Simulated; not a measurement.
# TiO2 (Anatase, I4_1/amd): modes against uniaxial strain along c, part 2 of 3

Aim: how do the optical modes of TiO2 (Anatase, I4_1/amd) shift and split under this strain?

DFT LDA, scalar-relativistic, plane waves, PAW; PAW set soft_1.

So far. Step 3 (Tight relaxation): The largest force component left is 0.019 meV/Å and the pressure is -0.005 GPa, within the tolerances set. The cell now holds 11.02 Å³/atom.

**4. Zone-centre response at rest**

The modes at rest are the reference of the series, and the response to a field gives the dielectric tensor and the Born charges.

Input file input.yaml:

```yaml
crystal:
  lattice:
    - [-1.8699298004, 1.8699298004, 4.7292465785]
    - [1.8699298004, -1.8699298004, 4.7292465785]
    - [1.8699298004, 1.8699298004, -4.7292465785]
  atoms:
    - { symbol: O, position: [0.207944487, 0.207944487, 0.0] }
    - { symbol: O, position: [0.957944487, 0.457944487, 0.5] }
    - { symbol: O, position: [0.542055513, 0.042055513, 0.5] }
    - { symbol: O, position: [0.792055513, 0.792055513, 0.0] }
    - { symbol: Ti, position: [0.0, 0.0, 0.0] }
    - { symbol: Ti, position: [0.75, 0.25, 0.5] }
kpoints:
  mp_grid: { grid: [12, 12, 12] }
hamiltonian:
  xc: lda
  pseudopotentials: { kind: paw, paw: { folder: soft_1 }, xc_functional: pbe }
scf:
  occupations: { method: fixed }
output:
  eigenvalues: true
phonons:
  method: dfpt
  dielectric: true
  rigid_motions: translations
```

Launch:

```bash
$ dft run input.yaml --threads 8 --pin off --max-ram 20480MiB --backend cpu --events-out ev --progress --plain --runs-dir out
```

Numbers of over 12 decimals in the logs are rounded to 6 here.

The log of the run:

```text
[...]
Crystal: 6 atoms, lattice volume = 66.146 Å³
Basis set: ecut = 420 eV, 1283 PW (Γ), exchange–correlation on 80×80×80 points (8 copies of the dense FFT grid, shifted against one another)
Bands: 30, of which v1, the nominal top of the filled ones, is band 24 counted from 1 (23 counted from 0)
Symmetry: 16 space group operations
k-points: 868 of 1728 (irreducible under 1 space group operation, time reversal used)
[...]
SCF iter   1: F=—  HF=-7131.065453 eV  |F-HF|=—  |Δ(HF+E_count)|=         —  Δρ=5.65e-2  dr2=2.29e0  ethr=3.10e-3  ⟨swp⟩=3.9  Hψ=86164  notcnv=0  defer=1516
[...]
SCF iter  10: F=-7130.487313 eV  HF=-7130.487313 eV  |F-HF|=5.46e-12  |Δ(HF+E_count)|=   1.44e-9  Δρ=2.50e-7  dr2=1.83e-11  ethr=1.00e-12  ⟨swp⟩=10.5  Hψ=169164  notcnv=0
SCF 1 converged in 10 iterations: F = -7130.487313 eV  dr2 = 1.83e-11
[...]
NSCF: frozen V_eff on 3 k-points
DFPT response loops at Γ: preconditioner auto → Resta (q_TF=auto, 2.586 Å⁻¹)  ε∞=5.4 (no band partly filled); β = 1.00, the filter's whole step (`scf.mixing.beta` (0.50) is not read by the response loops at its default; to damp them type it under 1.00, their step now; it binds the ground state too); Broyden in place of MSR1
── the response to a field inside a basis, on 12×12×12 k-points: an SCF that follows is theirs, and a resumed run solves both again ──
Bands: 25, of which v1, the nominal top of the filled ones, is band 24 counted from 1 (23 counted from 0)
k-points: 159 of 1728
[...]
Eigensolver: Dense (159 Hₖ)
SCF iter   1: F=—  HF=-7130.476308 eV  |F-HF|=—  |Δ(HF+E_count)|=         —  Δρ=3.88e-4  dr2=2.18e-5  ethr=1.00e-1
[...]
SCF iter   5: F=-7130.476301 eV  HF=-7130.476301 eV  |F-HF|=8.57e-10  |Δ(HF+E_count)|=   2.13e-9  Δρ=3.26e-6  dr2=1.85e-9  ethr=2.41e-10
SCF 1 converged in 5 iterations: F = -7130.476301 eV  dr2 = 1.85e-9
[...]
SCF converged after 10 iterations
Free energy (F): -7130.487313 eV
[...]
Internal energy: -7130.487313 eV  (E = F + TS)
E sigma→0 (E₀):  -7130.487313 eV
Fermi energy:    7.275716 eV
[...]
--- Band table (eV; the first three rows and the last of 868) ---
  k-point 0: bands = [... 20 lower, 6.5145, 6.5145, 6.7725, 6.7725, 9.3695, 10.1675, 11.3960, 11.3960, ... 2 higher]
  k-point 1: bands = [... 20 lower, 6.3699, 6.3942, 6.5025, 6.8827, 9.7119, 10.2174, 11.0718, 11.2561, ... 2 higher]
  k-point 2: bands = [... 20 lower, 5.9389, 6.0675, 6.6050, 7.0132, 10.2670, 10.3964, 10.6244, 11.0731, ... 2 higher]
  k-point 867: bands = [... 20 lower, 5.9904, 5.9904, 7.1651, 7.1651, 9.7533, 9.7533, 11.1585, 11.1585, ... 2 higher]
--- Phonons (Γ-DFPT): 5 representative perturbations + reference, on 868 of 1728 k-points (Σ response iterations 17) ---
  k mesh reduced under 1 symmetry operation, with k and −k counted as one. Each operation leaves every solved perturbation unchanged. A smaller set is not considered because the run solves the response to a homogeneous field
  ASR residual: 3.240e-5 → 0.000e0 eV/Å²; symmetrization residual: 1.609e-5 eV/Å²
  ASR residual per site (eV/Å²): 3.24e-5 3.24e-5 3.24e-5 3.24e-5 9.45e-6 9.45e-6
  Γ frequencies (cm⁻¹): 0.00 0.00 0.00 150.14 150.14 164.25 164.25 240.43 240.43 348.23 384.10 442.36 442.36 503.19 528.23 551.53 638.22 638.22
  ε∞ (high-frequency dielectric tensor):
        6.874031     0.000000     0.000000
        0.000000     6.874031    -0.000000
        0.000000    -0.000000     6.271254
  ε⁰ (static dielectric tensor: ions relaxed, cell fixed):
       52.891158    -0.000000     0.000000
       -0.000000    52.891158    -0.000000
        0.000000    -0.000000    27.246191
  ε⁰ − ε∞ (ionic part):
       46.017127    -0.000000     0.000000
       -0.000000    46.017127    -0.000000
        0.000000    -0.000000    20.974937
  softest optical mode at Γ: 150.14 cm⁻¹; the repairs (sum rule, projections) moved no ω² at Γ by more than (2.34 cm⁻¹)²
  Born effective charges Z* (e; rows j = field, columns β = displacement):
    site 0:
        -1.12740   -0.00000    0.00000
        -0.00000   -5.43369   -0.00000
        -0.00000    0.00000   -2.86298
    site 1:
        -5.43369    0.00000   -0.00000
        -0.00000   -1.12740    0.00000
        -0.00000    0.00000   -2.86298
    site 2:
        -1.12740   -0.00000   -0.00000
        -0.00000   -5.43369    0.00000
         0.00000   -0.00000   -2.86298
    site 3:
        -5.43369   -0.00000    0.00000
        -0.00000   -1.12740    0.00000
         0.00000   -0.00000   -2.86298
    site 4:
         6.56109    0.00000    0.00000
         0.00000    6.56109    0.00000
         0.00000   -0.00000    5.72596
    site 5:
         6.56109   -0.00000    0.00000
         0.00000    6.56109   -0.00000
         0.00000    0.00000    5.72596
  Z* charge neutrality: 5.097e-3 e pre-enforcement
  solved inside a basis spanned on kpoints, on 12×12×12 k-points, its susceptibility summed on 12×12×16: ε∞ is read to err by 2.0e-2, Z* by 2.2e-2 e (field_mesh: kpoints solves on kpoints); Z* is corrected for what the basis lacks
  optical modes at Γ without the LO–TO term, one row a degenerate level:
      ω (cm⁻¹)  modes    IR ((D/Å)²/amu)
        150.14      2             0.0000
        164.25      2             0.0000
        240.43      2           124.8966
        348.23      1            78.8835
        384.10      1             0.0000
        442.36      2           135.7286
        503.19      1             0.0000
        528.23      1             0.0000
        551.53      1             0.0000
        638.22      2             0.0000
  optical modes at Γ + LO–TO along q̂ = [1.0000, 0.0000, 0.0000]:
      ω (cm⁻¹)  modes    IR ((D/Å)²/amu)
        150.14      2             0.0000
        164.25      2             0.0000
        240.43      1            62.4483
[...]
optical modes at Γ + LO–TO along q̂ = [0.0000, 1.0000, 0.0000]:
      ω (cm⁻¹)  modes    IR ((D/Å)²/amu)
[...]
638.22      2             0.0000
        865.14      1           128.7469
  optical modes at Γ + LO–TO along q̂ = [0.0000, 0.0000, 1.0000]:
      ω (cm⁻¹)  modes    IR ((D/Å)²/amu)
        150.14      2             0.0000
        164.25      2             0.0000
        240.43      2           124.8966
        384.10      1             0.0000
        442.36      2           135.7286
        503.19      1             0.0000
        528.23      1             0.0000
        551.53      1             0.0000
        638.22      2             0.0000
        725.85      1            78.8835
```

It took 9.6 min on 8 threads of Arm Neoverse N1, shared host; peak memory 7.1 GiB.

In the SCF lines HF is the Harris–Foulkes energy and dr2 the Hartree energy of the density residual, in eV; the loop may stop once dr2 is under the threshold and the program's other checks hold. Hψ counts applications of the Hamiltonian.

Numbers from this step:

| Quantity | Value |
| --- | --- |
| sum-rule residual before enforcement | 3.24e-5 eV/Å² |
| miss of the charge sum rule | 0.005097 e |
| estimated error of the dielectric tensor | 0.02024 |
| estimated error of the Born charges | 0.02194 e |
| point group | 4/mmm |
| highest optical mode at the zone centre (no LO-TO term) | 638.2 cm⁻¹ |
| lowest optical zone-centre mode | 150.1 cm⁻¹ |
| mean high-frequency dielectric constant | 6.673 |
| largest Born charge (third of the trace) | 6.283 e |
| mean static dielectric constant | 44.34 |
| top of the zone-centre spectrum with the field | 865.1 cm⁻¹ |

Without the LO-TO term. Patterns of degenerate modes are one choice out of their space. The modes at Γ (shares of kinetic energy by element, %):

```tsv
mode	frequency (cm⁻¹)	symmetry	O %	Ti %
1	0.0	acoustic	40	60
2	0.0	acoustic	40	60
3	0.0	acoustic	40	60
4	150.1	Eg	5	95
5	150.1	Eg	5	95
6	164.2	Eg	96	4
7	164.2	Eg	96	4
8	240.4	Eu	64	36
9	240.4	Eu	64	36
10	348.2	A2u	60	40
11	384.1	B1g	0	100
12	442.4	Eu	96	4
13	442.4	Eu	96	4
14	503.2	B1g	100	0
15	528.2	A1g	100	0
16	551.5	B2u	100	0
17	638.2	Eg	99	1
18	638.2	Eg	99	1
```

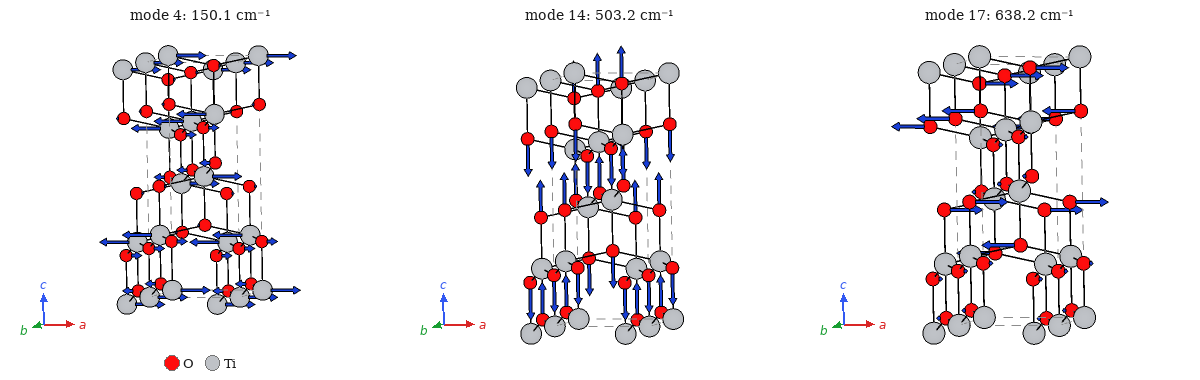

Displacement patterns of modes 4, 14 and 17 at Γ; arrows are exaggerated. 1×2×1 conventional cells are drawn. Some periodic images of atoms are drawn too.

Optical modes at the zone centre, without and with the macroscopic field of the longitudinal modes; each column is sorted by frequency, so a row need not hold one and the same mode. Modes with and without the field, by row:

```tsv
rank among optical modes	no field (cm⁻¹)	q along (1, 0, 0) (cm⁻¹)	q along (0, 0, 1) (cm⁻¹)
1	150.1	150.1	150.1
2	150.1	150.1	150.1
3	164.2	164.2	164.2
4	164.2	164.2	164.2
5	240.4	240.4	240.4
6	240.4	341	240.4
7	348.2	348.2	384.1
8	384.1	384.1	442.4
9	442.4	442.4	442.4
10	442.4	503.2	503.2
11	503.2	528.2	528.2
12	528.2	551.5	551.5
13	551.5	638.2	638.2
14	638.2	638.2	638.2
15	638.2	865.1	725.9
```

Born charge (rows field, columns displacement) (e), principal values of the symmetric part by kind of site:

```tsv
atom	atoms with these values	low	middle	high	mean
O1	4	-5.43	-2.86	-1.13	-3.14
Ti5	2	5.73	6.56	6.56	6.28
```

In full for O1:

```
-1.13  0.00  0.00
 0.00 -5.43  0.00
 0.00  0.00 -2.86
```

High-frequency dielectric tensor:

```
6.87 0.00 0.00
0.00 6.87 0.00
0.00 0.00 6.27
```

Static dielectric tensor (ions relaxed, fixed cell):

```
52.89  0.00  0.00
 0.00 52.89  0.00
 0.00  0.00 27.25
```

Transverse modes. Infrared lines, with heights relative to the strongest:

```tsv
position (cm⁻¹)	label	relative intensity
150	Eg	0.0
164	Eg	0.0
240	Eu	92
348	A2u	58
384	B1g	0.0
442	Eu	100
503	B1g	0.0
528	A1g	0.0
552	B2u	0.0
638	Eg	0.0
```

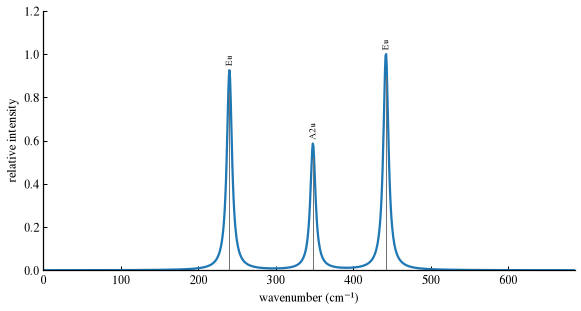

The infrared spectrum, broadened with Lorentzians of width 8 cm⁻¹; bars mark the lines.

Before it was imposed, the acoustic sum rule was missed by 3.2e-5 eV/Å² and the charge sum rule by 0.0051 e. Small misses are needed for a sound result but don't prove that mesh and cutoff are converged. The lowest optical mode is real, 150 cm⁻¹.

**5. A member of the series: uniaxial strain of +4 % along c**

The cell takes a uniaxial strain of +4 % along c. The strained length and the angles are held, while the rest of the cell and the atoms relax.

Input file input.yaml:

```yaml
crystal:
  lattice:
    - [-1.8533162042, 1.8533162042, 4.9184164417]
    - [1.8533162042, -1.8533162042, 4.9184164417]
    - [1.8533162042, 1.8533162042, -4.9184164417]
  atoms:
    - { symbol: O, position: [0.2042713965, 0.2042713965, 0.0] }
    - { symbol: O, position: [0.9542713965, 0.4542713965, 0.5] }
    - { symbol: O, position: [0.5457286035, 0.0457286035, 0.5] }
    - { symbol: O, position: [0.7957286035, 0.7957286035, 0.0] }
    - { symbol: Ti, position: [0.0, 0.0, 0.0] }
    - { symbol: Ti, position: [0.75, 0.25, 0.5] }
  conventional_axes: [[0, 1, 1], [1, 0, 1], [1, 1, 0]]
kpoints:
  mp_grid: { grid: [12, 12, 12] }
hamiltonian:
  xc: lda
  pseudopotentials: { kind: paw, paw: { folder: soft_1 }, xc_functional: pbe }
scf:
  occupations: { method: fixed }
output:
  forces: true
  stress: true
  eigenvalues: true
relax:
  adjacent_minimum: "off"
  f_tol: 0.001
  max_steps: 60
  cell: { stress_tol: 0.01, fix: [c, angles] }
```

The log of the run:

```text
[...]
Crystal: 6 atoms, lattice volume = 67.575 Å³
Basis set: ecut = 420 eV, 1341 PW (Γ), FFT grids on a1+a3, a2+a3, a3
Bands: 30, of which v1, the nominal top of the filled ones, is band 24 counted from 1 (23 counted from 0)
Symmetry: 16 space group operations
[...]
k-points: 163 of 1728
[...]
- [-1.847680, 1.847680, 4.9184164417]
    - [1.847680, -1.847680, 4.9184164417]
    - [1.847680, 1.847680, -4.9184164417]
  atoms:
    - { symbol: O, position: [0.203151, 0.203151, 0] }
    - { symbol: O, position: [0.953151, 0.453151, 0.500000] }
    - { symbol: O, position: [0.546849, 0.046849, 0.5] }
    - { symbol: O, position: [0.796849, 0.796849, 0] }
    - { symbol: Ti, position: [-1.026410924222336e-19, -1.026410924222336e-19, 0] }
    - { symbol: Ti, position: [0.75, 0.250000, 0.5] }
[key lines of the parts left out:]
SCF converged after 6 iterations
Free energy (F): -7130.453020 eV
Fermi energy:    7.024269 eV
P = ⅓ Tr σ = -1.3873 GPa (-13.873 kbar)
```

Wall time 30 s (8 threads); peak memory 0.61 GiB; 3.7 min of CPU time.

Relaxation path:

```tsv
step	energy less that of the first step (eV)	largest force component (eV/Å)	pressure (GPa)	volume (Å³)
1	0.0000	0.1570	-3.20	67.57
2	-0.0053	0.0762	-2.03	67.30
3	-0.0067	0.0001	-1.37	67.17
4	-0.0067	0.0001	-1.40	67.18
5*	-0.0053	0.0000	-1.43	67.18
6	-0.0054	0.0000	-1.39	67.16
7*	-0.0053	0.0000	-1.39	67.16
```

Relaxation steps marked * repeat the geometry before them on a plane-wave basis chosen anew for their cell, so energy and pressure can jump there.

The run keeps the 16 symmetry operations that it works with, so distortions that break them were not tested.

```tsv
conventional cell, symmetrised	before	after	change
a (Å)	3.707	3.695	-0.3 %
b (Å)	3.707	3.695	-0.3 %
c (Å)	9.837	9.837	+0.0 %
volume (Å³/atom)	11.26	11.19	-0.6 %
```

The atoms that moved most (Å, as changes of fractional coordinates times the final cell):

```tsv
atom	dx	dy	dz	length
O2	0.000	0.000	-0.011	0.011
O3	0.000	0.000	0.011	0.011
O1	0.000	0.000	-0.011	0.011
O4	0.000	0.000	0.011	0.011
```

The relaxed structure:

```cif
data_structure
_symmetry_space_group_name_H-M 'P 1'
_symmetry_Int_Tables_number 1
_cell_length_a 5.5694
_cell_length_b 5.5694
_cell_length_c 5.5694
_cell_angle_alpha 141.250
_cell_angle_beta 141.250
_cell_angle_gamma 55.961
_cell_volume 67.16
loop_
_atom_site_label
_atom_site_type_symbol
_atom_site_fract_x
_atom_site_fract_y
_atom_site_fract_z
_atom_site_occupancy
O1 O 0.20315 0.20315 0.00000 1
O2 O 0.95315 0.45315 0.50000 1
O3 O 0.54685 0.04685 0.50000 1
O4 O 0.79685 0.79685 0.00000 1
Ti5 Ti 0.00000 0.00000 0.00000 1
Ti6 Ti 0.75000 0.25000 0.50000 1
```

This step gave:

* pressure: -1.387 GPa
* gap on the k-mesh: 2.290 eV
* volume per atom: 11.19 Å³

The largest force component left is 0.035 meV/Å.

(Part 2 of 3 ends here.)

[Logs are printed without paths, hosts, clocks, repeated set-up lines and the standing remarks that a program may print on its own settings, such as how far it seeks lower states.]

[Hosts, paths, dates, database ids (printed as entryN), source tags and the programs' standing remarks are cut or masked in the printed files.]
